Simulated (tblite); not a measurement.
**Geometry relaxation, with input and output: C2H5Cl3OZr**

System: C2H5Cl3OZr.
Method: GFN1-xTB, R-SCC, ddCPCM solvent (tblite 0.8.0).

The geometry comes from this level: PBE0-D4/def2-TZVP.

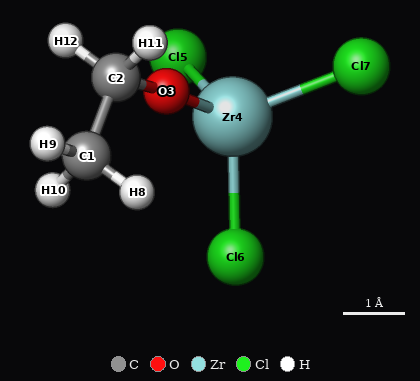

The input geometry (ball-and-stick view, seen at a tilt; atoms are numbered from 1 in the order of the input). Sticks mark near contacts.

**Input (script.py)**
```python
import json
import numpy as np
from ase import Atoms
from tblite.ase import TBLite
from ase.units import Hartree
from ase.units import Debye
from ase.optimize import BFGS

atoms = Atoms(
    symbols=["C", "C", "O", "Zr", "Cl", "Cl", "Cl", "H", "H", "H", "H", "H"],
    positions=[
        [-0.609100, -0.813400, 1.583100],
        [0.529500, -0.936100, 0.599600],
        [0.412300, 0.015800, -0.428700],
        [0.157000, 1.317400, -1.740400],
        [2.030700, 2.724700, -1.752400],
        [-1.777300, 2.520500, -1.193000],
        [-0.095000, 0.238500, -3.805400],
        [-1.568600, -0.975600, 1.088100],
        [-0.498400, -1.559200, 2.373500],
        [-0.619700, 0.176600, 2.043100],
        [0.544900, -1.928900, 0.138600],
        [1.493700, -0.780500, 1.094000],
    ],
)
start = atoms.get_positions()

atoms.calc = TBLite(
    method="GFN1-xTB",
    charge=0,
    multiplicity=1,
    solvation=("ddX", 78.4, "cpcm"),
    verbosity=0,
)
opt = BFGS(atoms, trajectory="opt.traj", logfile="-")
done = opt.run(fmax=0.5, steps=400)
print("converged:", done, "after", opt.nsteps, "steps")
print(f"Potential energy: {atoms.get_potential_energy() / Hartree:.6f} Eh")
print(f"Dipole: {np.linalg.norm(atoms.get_dipole_moment()) / Debye:.4f} D")
for a, q in zip(atoms, atoms.get_charges()):
    print(f"{a.symbol}{a.index + 1} {q:+.4f}")
print("Final positions (angstrom):")
for a in atoms:
    print(f"{a.symbol:<2} {a.x:12.6f} {a.y:12.6f} {a.z:12.6f}")
print(f"largest displacement {np.linalg.norm(atoms.positions - start, axis=1).max():.4f} angstrom")
json.dump(dict(energy=atoms.get_potential_energy(), forces=atoms.get_forces().tolist(), dipole=atoms.get_dipole_moment().tolist(), charges=atoms.get_charges().tolist(),
               symbols=atoms.get_chemical_symbols(), start=start.tolist(), final=atoms.positions.tolist(), success=bool(done)), open("results.json", "w"))
```

Launched with:
```bash
python script.py
```

**Output**
```
Step     Time          Energy          fmax
BFGS:    0 19:13:53     -709.399595        0.820100
BFGS:    1 19:13:53     -709.424320        0.365127
converged: True after 1 steps
Potential energy: -26.070863 Eh
Dipole: 5.3152 D
C1 -0.0959
C2 +0.2264
O3 -0.5486
Zr4 +1.4069
Cl5 -0.4090
Cl6 -0.4071
Cl7 -0.4078
H8 +0.0473
H9 +0.0448
H10 +0.0473
H11 +0.0477
H12 +0.0478
Final positions (angstrom):
C     -0.614669    -0.813869     1.589153
C      0.533681    -0.932857     0.591708
O      0.409666     0.024216    -0.436413
Zr     0.157935     1.309632    -1.732139
Cl     2.026657     2.722631    -1.753171
Cl    -1.773715     2.519025    -1.194537
Cl    -0.094737     0.241488    -3.802019
H     -1.567997    -0.975305     1.086967
H     -0.498237    -1.558480     2.372421
H     -0.618981     0.177070     2.042071
H      0.543875    -1.933424     0.138409
H      1.496521    -0.780325     1.097650
largest displacement 0.0117 angstrom
```

**Trajectory as extended XYZ (Å, eV, eV/Å), 2 frames, from step=0 to step=1**
```
12
Properties=species:S:1:pos:R:3:forces:R:3 step=0 energy=-709.39959
C    -0.6091   -0.8134    1.5831   -0.3898  -0.0328   0.4237
C     0.5295   -0.9361    0.5996    0.2927   0.2270  -0.5524
O     0.4123    0.0158   -0.4287   -0.1844   0.5891  -0.5399
Zr    0.1570    1.3174   -1.7404    0.0654  -0.5438   0.5782
Cl    2.0307    2.7247   -1.7524   -0.2830  -0.1448  -0.0539
Cl   -1.7773    2.5205   -1.1930    0.2510  -0.1033  -0.1076
Cl   -0.0950    0.2385   -3.8054    0.0184   0.2091   0.2366
H    -1.5686   -0.9756    1.0881    0.0422   0.0206  -0.0793
H    -0.4984   -1.5592    2.3735    0.0114   0.0504  -0.0755
H    -0.6197    0.1766    2.0431    0.0504   0.0329  -0.0721
H     0.5449   -1.9289    0.1386   -0.0718  -0.3167  -0.0134
H     1.4937   -0.7805    1.0940    0.1975   0.0122   0.2555
12
Properties=species:S:1:pos:R:3:forces:R:3 step=1 energy=-709.42432
C    -0.6147   -0.8139    1.5892   -0.0135   0.0495  -0.0440
C     0.5337   -0.9329    0.5917    0.0386   0.2129  -0.2941
O     0.4097    0.0242   -0.4364   -0.0672   0.0370   0.0103
Zr    0.1579    1.3096   -1.7321    0.0033  -0.1904   0.2113
Cl    2.0267    2.7226   -1.7532   -0.2680  -0.1368  -0.0494
Cl   -1.7737    2.5190   -1.1945    0.2303  -0.0930  -0.0979
Cl   -0.0947    0.2415   -3.8020    0.0171   0.1968   0.2257
H    -1.5680   -0.9753    1.0870   -0.0258   0.0101  -0.0743
H    -0.4982   -1.5585    2.3724    0.0209  -0.0463   0.0319
H    -0.6190    0.1771    2.0421    0.0253   0.0727  -0.0239
H     0.5439   -1.9334    0.1384   -0.0548  -0.1463  -0.0206
H     1.4965   -0.7803    1.0977    0.0936   0.0338   0.1249
```

**Results in brief**

```tsv
quantity	value
outcome	converged
total energy	−26.070863 hartree
largest force	0.365 eV/Å
dipole moment	5.32 D
hardware	1 thread of Intel Xeon @ 2.70GHz, 189 GiB of memory available, shared host
wall time	1.2 s
peak memory	0.093 GiB
```

Settings chosen away from the usual ones: fmax. These settings are looser than, or depart from, a standard set-up, so the numbers are not reference values for this system.
